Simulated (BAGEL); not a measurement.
# HF/def2-SVP (density fitting with cc-pvqz-jkfit) run of C4H6O (trans-Crotonaldehyde)

What is the vertical ionisation energy of C4H6O (trans-Crotonaldehyde) at HF/def2-SVP (density fitting with cc-pvqz-jkfit)? 

The results are computed with BAGEL 1.2.2.

### Step 1. The molecule

The species is C4H6O (11 atoms), meant as a singlet with charge 0. As SMILES, `C/C=C/C=O`. The shape is that of a PBE0-D4/def2-TZVP optimisation. This is one conformer, not always the lowest.

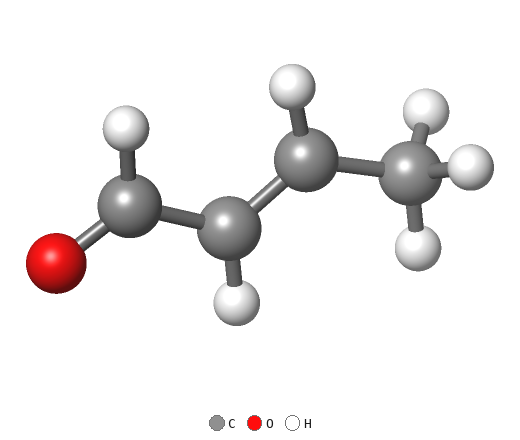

The structure, seen from a chosen angle (carbon grey, oxygen red, hydrogen white).

### Step 2. A single-point energy at HF/def2-SVP (density fitting with cc-pvqz-jkfit)

input.json reads:

```json
{ "bagel" : [

{
  "title" : "molecule",
  "basis" : "svp",
  "df_basis" : "cc-pvqz-jkfit",
  "angstrom" : true,
  "geometry" : [
    { "atom" : "C", "xyz" : [   -0.432600,    0.400540,    1.653910 ] },
    { "atom" : "C", "xyz" : [   -0.156130,   -0.285030,    0.368750 ] },
    { "atom" : "C", "xyz" : [    0.273040,    0.298030,   -0.751310 ] },
    { "atom" : "C", "xyz" : [    0.508950,   -0.492070,   -1.956960 ] },
    { "atom" : "O", "xyz" : [    0.895640,   -0.044370,   -3.007470 ] },
    { "atom" : "H", "xyz" : [   -0.242970,    1.472560,    1.592200 ] },
    { "atom" : "H", "xyz" : [   -1.473330,    0.245560,    1.955970 ] },
    { "atom" : "H", "xyz" : [    0.185400,   -0.019180,    2.454080 ] },
    { "atom" : "H", "xyz" : [   -0.321000,   -1.362490,    0.346010 ] },
    { "atom" : "H", "xyz" : [    0.461820,    1.365990,   -0.812910 ] },
    { "atom" : "H", "xyz" : [    0.301180,   -1.579560,   -1.842250 ] }
  ]
},
{ "title" : "hf" },
{ "title" : "print", "file" : "orbitals.molden", "orbitals" : true }

]}
```

Run with:

```sh
$ BAGEL_NUM_THREADS=1 BAGEL input.json > input.out
```

The log of the run:

```text
* using 1 threads per process

  ===============================================================
  ===============================================================

  *** Geometry ***

  { "atom" : "C", "xyz" : [     -0.817496,      0.756911,      3.125437 ] },
  { "atom" : "C", "xyz" : [     -0.295043,     -0.538629,      0.696837 ] },
  { "atom" : "C", "xyz" : [      0.515971,      0.563195,     -1.419770 ] },
  { "atom" : "C", "xyz" : [      0.961776,     -0.929878,     -3.698118 ] },
  { "atom" : "O", "xyz" : [      1.692514,     -0.083847,     -5.683295 ] },
  { "atom" : "H", "xyz" : [     -0.459147,      2.782735,      3.008822 ] },
  { "atom" : "H", "xyz" : [     -2.784190,      0.464041,      3.696248 ] },
  { "atom" : "H", "xyz" : [      0.350355,     -0.036245,      4.637539 ] },
  { "atom" : "H", "xyz" : [     -0.606602,     -2.574733,      0.653864 ] },
  { "atom" : "H", "xyz" : [      0.872713,      2.581347,     -1.536177 ] },
  { "atom" : "H", "xyz" : [      0.569148,     -2.984936,     -3.481348 ] },

  Number of auxiliary basis functions:      836

  Since a DF basis is specified, we compute 2- and 3-index integrals:
    o Being stored without compression. Storage requirement is 0.067 GB

  Number of basis functions:      100
  Number of electrons      :       38

    * METHOD: MOLECULE                             0.86

  *** RHF ***

  === Nuclear Repulsion ===
   153.8465702914

      * DIIS with orbital gradients will be used.

  === RHF iteration (svp) ===
      0       -229.41183902          0.01543536           0.15
      1       -229.55696071          0.01044839           0.15
      2       -229.62697631          0.00221651           0.15
      3       -229.63120572          0.00072395           0.15
      4       -229.63171236          0.00017816           0.15
      5       -229.63179337          0.00007641           0.15
      6       -229.63180702          0.00003557           0.15
      7       -229.63180923          0.00000924           0.15
      8       -229.63180938          0.00000364           0.15
      9       -229.63180939          0.00000099           0.15
     10       -229.63180939          0.00000043           0.15
     11       -229.63180939          0.00000019           0.15
     12       -229.63180939          0.00000006           0.15
     13       -229.63180939          0.00000002           0.15
     14       -229.63180939          0.00000001           0.15
     15       -229.63180939          0.00000000           0.15
    * SCF iteration converged.

    * Permanent dipole moment:
           (    0.529813,     0.321374,    -1.594463) a.u.

    * METHOD: HF                                   2.68

    * METHOD: PRINT                                0.03

  ===============================================================
```

Wall time 3.9 s (1 thread of Arm Neoverse V1, shared host); peak memory 0.21 GiB.

### Step 3. The doublet cation

calc.json reads:

```json
{ "bagel" : [

{
  "title" : "molecule",
  "basis" : "svp",
  "df_basis" : "cc-pvqz-jkfit",
  "angstrom" : true,
  "geometry" : [
    { "atom" : "C", "xyz" : [      -0.432600,       0.400540,       1.653910 ] },
    { "atom" : "C", "xyz" : [      -0.156130,      -0.285030,       0.368750 ] },
    { "atom" : "C", "xyz" : [       0.273040,       0.298030,      -0.751310 ] },
    { "atom" : "C", "xyz" : [       0.508950,      -0.492070,      -1.956960 ] },
    { "atom" : "O", "xyz" : [       0.895640,      -0.044370,      -3.007470 ] },
    { "atom" : "H", "xyz" : [      -0.242970,       1.472560,       1.592200 ] },
    { "atom" : "H", "xyz" : [      -1.473330,       0.245560,       1.955970 ] },
    { "atom" : "H", "xyz" : [       0.185400,      -0.019180,       2.454080 ] },
    { "atom" : "H", "xyz" : [      -0.321000,      -1.362490,       0.346010 ] },
    { "atom" : "H", "xyz" : [       0.461820,       1.365990,      -0.812910 ] },
    { "atom" : "H", "xyz" : [       0.301180,      -1.579560,      -1.842250 ] }
  ]
},

{ "title" : "uhf", "charge" : 1, "nopen" : 1 },

{ "title" : "print", "file" : "orbitals.molden", "orbitals" : true }

]}
```

Run with:

```sh
$ BAGEL_NUM_THREADS=1 BAGEL calc.json > calc.out
```

The log of the run:

```text
* using 1 threads per process

  ===============================================================
  ===============================================================

  *** Geometry ***

  { "atom" : "C", "xyz" : [     -0.817496,      0.756911,      3.125437 ] },
  { "atom" : "C", "xyz" : [     -0.295043,     -0.538629,      0.696837 ] },
  { "atom" : "C", "xyz" : [      0.515971,      0.563195,     -1.419770 ] },
  { "atom" : "C", "xyz" : [      0.961776,     -0.929878,     -3.698118 ] },
  { "atom" : "O", "xyz" : [      1.692514,     -0.083847,     -5.683295 ] },
  { "atom" : "H", "xyz" : [     -0.459147,      2.782735,      3.008822 ] },
  { "atom" : "H", "xyz" : [     -2.784190,      0.464041,      3.696248 ] },
  { "atom" : "H", "xyz" : [      0.350355,     -0.036245,      4.637539 ] },
  { "atom" : "H", "xyz" : [     -0.606602,     -2.574733,      0.653864 ] },
  { "atom" : "H", "xyz" : [      0.872713,      2.581347,     -1.536177 ] },
  { "atom" : "H", "xyz" : [      0.569148,     -2.984936,     -3.481348 ] },

  Number of auxiliary basis functions:      836

  Since a DF basis is specified, we compute 2- and 3-index integrals:
    o Being stored without compression. Storage requirement is 0.067 GB

  Number of basis functions:      100
  Number of electrons      :       38

    * METHOD: MOLECULE                             0.84

  *** Open-shell HF ***

  === Nuclear Repulsion ===
   153.8465702914

      * DIIS with orbital gradients will be used.

  === UHF iteration (svp) ===
      0       -229.07276388          0.02950028           0.29
      1       -229.20317047          0.02329977           0.29
      2       -229.24777964          0.01786629           0.29
      3       -229.30976059          0.00331505           0.29
      4       -229.32052894          0.00188052           0.28
      5       -229.32465594          0.00080883           0.28
      6       -229.32555510          0.00018415           0.28
      7       -229.32561077          0.00007619           0.28
      8       -229.32563529          0.00003262           0.28
      9       -229.32565730          0.00001505           0.28
[... 14 lines of this table left out ...]
     24       -229.32572648          0.00000004           0.29
     25       -229.32572648          0.00000002           0.29
     26       -229.32572648          0.00000001           0.29
     27       -229.32572648          0.00000001           0.30
    * SCF iteration converged.

    * S^2 (UHF) is 0.7878

    * Permanent dipole moment:
           (    0.094282,     0.802996,     0.112384) a.u.

    * METHOD: UHF                                  8.46

    * METHOD: PRINT                                0.03

  ===============================================================
```

It took 9.6 s on 1 thread of Arm Neoverse V1, shared host; peak memory 0.21 GiB.

### Step 4. What came out

At HF/def2-SVP (density fitting with cc-pvqz-jkfit):

| quantity | value |
| --- | --- |
| singlet C4H6O: total energy | -229.63181 Eh |
| singlet C4H6O: dipole moment | 4.35 D |
| singlet C4H6O: HOMO energy | -10.41 eV |
| singlet C4H6O: LUMO energy | 2.60 eV |
| singlet C4H6O: HOMO–LUMO gap | 13.00 eV |
| doublet cation: total energy | -229.32573 Eh |
| doublet cation: ⟨S²⟩ | 0.788 |
| vertical ionisation energy (to the doublet cation) | 8.329 eV |

What this shows: The vertical ionisation energy comes to 8.33 eV (804 kJ/mol). −ε(HOMO) before ionisation, 10.41 eV, is 2.08 eV above this ionisation energy.
